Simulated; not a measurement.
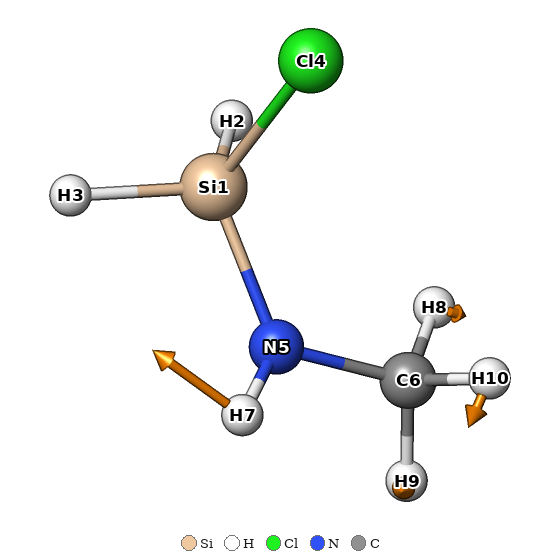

The arrows show one normal mode. Harmonic vibrations computed with RKS PBE0-D4/def2-TZVP at a stationary point of the same level.

At what wavenumber does it lie?

1413 cm⁻¹; it is mode 15 of 24 counted from the lowest.

The PBE0-D4/def2-TZVP vibrational analysis behind this (10 atoms in its input) took 99 s (wall time) on 4 threads (processor not recorded). The program was a development build.
